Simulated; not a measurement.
# Current across vacuum gaps: Au(100) / 4.75 Å vacuum / Au(100) and others, part 2 of 2

Wanted: the decay constant and apparent barrier from a series of gaps about Au(100) / 4.75 Å vacuum / Au(100).

unnamed code; plane-wave DFT, PBEsol, PAW files; density and current solved under bias between two reservoirs (Landauer), atoms on ideal sites.

So far, I/V at the lowest positive bias, per cell (G₀): step 2 (gap of 4.75 Å) 0.0555; step 3 (another cell, gap 6.5 A, plane to plane) 0.00121.

## 4. The sweep at 3.25 Å, gap 3.25 A, plane to plane

The gap changes to 3.25 Å.

The cell differs from the one that the last finished run ended in (c 65.361 → 62.111 Å).

Contents of input.yaml:

```yaml
crystal:
  lattice:
    - [2.8837582304, 0.0, 0.0]
    - [0.0, 2.8837582304, 0.0]
    - [0.0, 0.0, 62.11075]
  atoms:
    - { symbol: Au, position: [0.0, 0.0, 0.1127019075] }
    - { symbol: Au, position: [0.5, 0.5, 0.1455323756] }
    - { symbol: Au, position: [0.0, 0.0, 0.1783628438] }
    - { symbol: Au, position: [0.5, 0.5, 0.2111933119] }
    - { symbol: Au, position: [0.0, 0.0, 0.2440237801] }
    - { symbol: Au, position: [0.5, 0.5, 0.2768542483] }
    - { symbol: Au, position: [0.0, 0.0, 0.3096847164] }
    - { symbol: Au, position: [0.5, 0.5, 0.3425151846] }
    - { symbol: Au, position: [0.0, 0.0, 0.3753456527] }
    - { symbol: Au, position: [0.5, 0.5, 0.4081761209] }
    - { symbol: Au, position: [0.0, 0.0, 0.441006589] }
    - { symbol: Au, position: [0.5, 0.5, 0.4738370572] }
    - { symbol: Au, position: [0.5, 0.5, 0.5261629428] }
    - { symbol: Au, position: [0.0, 0.0, 0.558993411] }
    - { symbol: Au, position: [0.5, 0.5, 0.5918238791] }
    - { symbol: Au, position: [0.0, 0.0, 0.6246543473] }
    - { symbol: Au, position: [0.5, 0.5, 0.6574848154] }
    - { symbol: Au, position: [0.0, 0.0, 0.6903152836] }
    - { symbol: Au, position: [0.5, 0.5, 0.7231457517] }
    - { symbol: Au, position: [0.0, 0.0, 0.7559762199] }
    - { symbol: Au, position: [0.5, 0.5, 0.7888066881] }
    - { symbol: Au, position: [0.0, 0.0, 0.8216371562] }
    - { symbol: Au, position: [0.5, 0.5, 0.8544676244] }
    - { symbol: Au, position: [0.0, 0.0, 0.8872980925] }
kpoints:
  mp_grid: { grid: [7, 7, 1] }
hamiltonian:
  xc: pbesol
scf:
  occupations: { method: fermi_dirac, width: 0.1 }
  max_iter: 80
output:
  current_voltage:
    leads: [[5, 7], [17, 19]]
    bias: [0.6]
    kmesh: [14, 14]
    de: 0.036
    electrode_ends: [11, 12]
  write_potential: true
  write_density: true
  volumetric_format: npy
```

Command:

```bash
dft run input.yaml --threads 8 --pin off --max-ram 15360MiB --backend cpu --events-out ev --progress --plain --runs-dir out
```

Numbers of over 12 decimals in the logs are rounded to 6 here.

Log:

```text
[...]
Crystal: 24 atoms, lattice volume = 516.517 Å³
Basis set: ecut = 420 eV, 10043 PW (Γ)
Bands: 274, of which v1, the nominal top of the filled ones, is band 228 counted from 1 (227 counted from 0)
Symmetry: 16 space group operations
[...]
k-points: 10 of 49
[...]
k-point 2: bands = [... 224 lower, 13.2399, 13.2942, 13.2957, 13.3057, 13.4020, 13.7406, 14.2841, 14.6716, ... 42 higher]
  k-point 9: bands = [... 224 lower, 17.0973, 17.1196, 17.5993, 17.6424, 17.7125, 17.7377, 18.1532, 18.2888, ... 42 higher]
--- Current–voltage curve ---
[...]
electrodes : end at 29.43 and 32.68 Å
  density    : 286 bands, filled at a thermal energy of 1.000e-1 eV; current at 300 K
[...]
At 0 V the conductance is 4.5913e-5 S, 5.5210e14 S/m².
[key lines of the parts left out:]
SCF converged after 8 iterations
Free energy (F): -312168.749302 eV
Fermi energy:    15.007596 eV
```

Run time: 3.1 min. Hardware: 8 threads of Arm Neoverse V1, shared host; peak memory 6.7 GiB.

Numbers from this step:

```
free energy                               : -312168.7493 eV
energy at zero smearing                   : -312168.6528 eV
Fermi energy                              : 15.01 eV
conductance at 0 V                        : 5.52e14 S/m²
conductance at 0 V per cell               : 0.5926 G₀
current at 0.6 V                          : 2.74e-5 A
voltage drop at 0.6 V                     : 0.2730 V
I/V at the lowest positive bias, per cell : 0.5902 G₀
```

Cell area 8.316 Å². The current through one cell, I by bias:

| bias (V) | current through one cell, I (μA) |
| --- | --- |
| 0.000 | 0 |
| 0.600 | 27.4 |

I/V at 0.6 V is 0.5902 G0 per cell, against 0.001205 at 6.5 Å.

By hand for the two widest gaps: β = ln(0.0555/0.00121) / (6.5 − 4.75) Å = 2.19 Å⁻¹, and ħ²β²/8m = 0.9525 eV Å² × β² = 4.56 eV.

## 5. All levels side by side

Times are for 8 threads of Arm Neoverse V1, shared host. The runs compared:

| no. | gap (A, plane to plane) | I/V at the lowest positive bias, per cell (G₀) | current at 0.6 V (A) | time | memory (GiB) |
| --- | --- | --- | --- | --- | --- |
| 1 | 3.25 | 0.5902 | 2.74e-5 | 3.1 min | 6.7 |
| 2 | 4.75 | 0.05553 | 2.58e-6 | 3.3 min | 7.3 |
| 3 | 6.5 | 0.001205 | 5.60e-8 | 3.4 min | 7.0 |

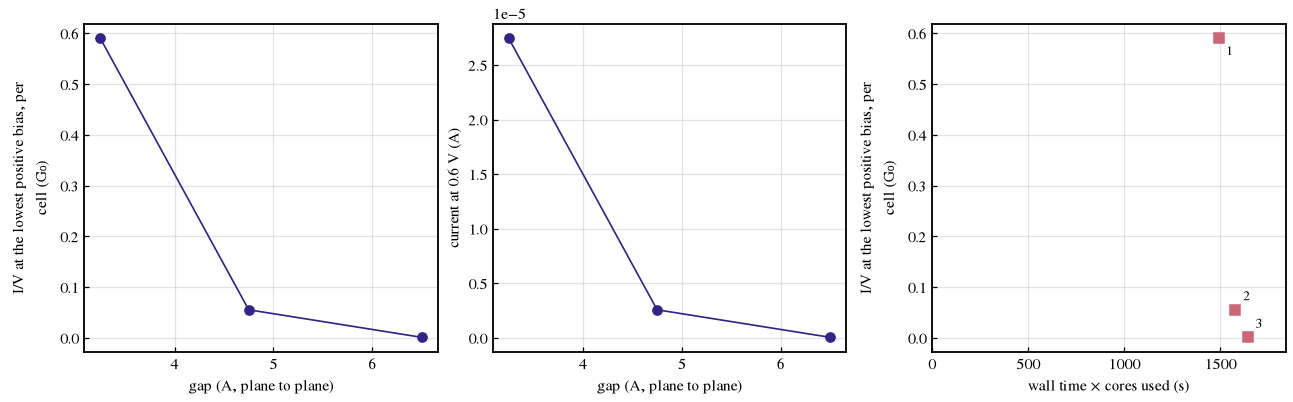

The series as plots; the last panel sets the first result against cost, with the runs numbered as in the table.

The runs together. The transmission per spin at 0 V, zone mean by energy, zero at the Fermi level:

| energy (eV) | 3.25 | 4.75 | 6.5 |
| --- | --- | --- | --- |
| -0.288 | 0.574 | 0.0485 | 9.1e-4 |
| -0.252 | 0.576 | 0.0494 | 9.4e-4 |
| -0.216 | 0.579 | 0.0501 | 9.7e-4 |
| -0.180 | 0.581 | 0.0509 | 1.0e-3 |
| -0.144 | 0.583 | 0.0518 | 0.00103 |
| -0.108 | 0.585 | 0.0526 | 0.00106 |
| -0.072 | 0.588 | 0.0535 | 0.00110 |
| -0.036 | 0.590 | 0.0544 | 0.00114 |
| 0.000 | 0.592 | 0.0553 | 0.00118 |
| 0.036 | 0.595 | 0.0562 | 0.00122 |
| 0.072 | 0.598 | 0.0572 | 0.00126 |
| 0.108 | 0.601 | 0.0583 | 0.00130 |
| 0.144 | 0.605 | 0.0594 | 0.00135 |
| 0.180 | 0.610 | 0.0605 | 0.00140 |
| 0.216 | 0.618 | 0.0622 | 0.00146 |
| 0.252 | 0.601 | 0.0621 | 0.00150 |
| 0.288 | 0.610 | 0.0631 | 0.00155 |

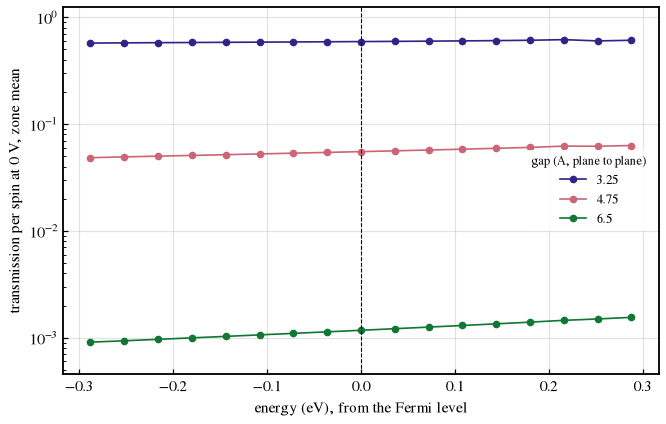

Transmission per spin at 0 V, zone mean, plotted against energy.

## 6. What came out

| Quantity | Value |
| --- | --- |
| I/V at 0.6 V, gap 3.25 Å | 0.5902 G0 per cell |
| I/V at 0.6 V, gap 4.75 Å | 0.05553 G0 per cell |
| I/V at 0.6 V, gap 6.5 Å | 0.001205 G0 per cell |
| decay constant β over all gaps | 1.91 Å⁻¹ |
| decay constant β between the two widest gaps | 2.19 Å⁻¹ |
| apparent barrier ħ²β²/8m from the widest gaps | 4.56 eV |

**Reading.** Between the two widest gaps the current (at 0.6 V) falls by a factor of 8.9 per ångström (β = 2.2 Å⁻¹), an apparent barrier of 4.6 eV. The gaps are counted from plane to plane of nuclei. Over all gaps β is 1.9 Å⁻¹, lower, since the current saturates towards contact (0.59 G0 per cell at 3.25 Å). An apparent barrier under the work function is expected while the two surface potentials overlap. At 0.6 V the share of the bias that falls between the cuts in the two leads rises from 45 % at 3.25 Å to 99.4 % at 6.5 Å. On every other k-point the current at 3.25 Å differs by up to 5.4 % (at 0.6 V), a sign, though no proof, that the mesh serves. Spin-orbit coupling is left out, which matters for Au.

[Logs are printed without paths, hosts, clocks, repeated set-up lines and the standing remarks that a program may print on its own settings, such as how far it seeks lower states.]

[Hosts, paths, dates, database ids (printed as entryN), source tags and the programs' standing remarks are cut or masked in the printed files.]
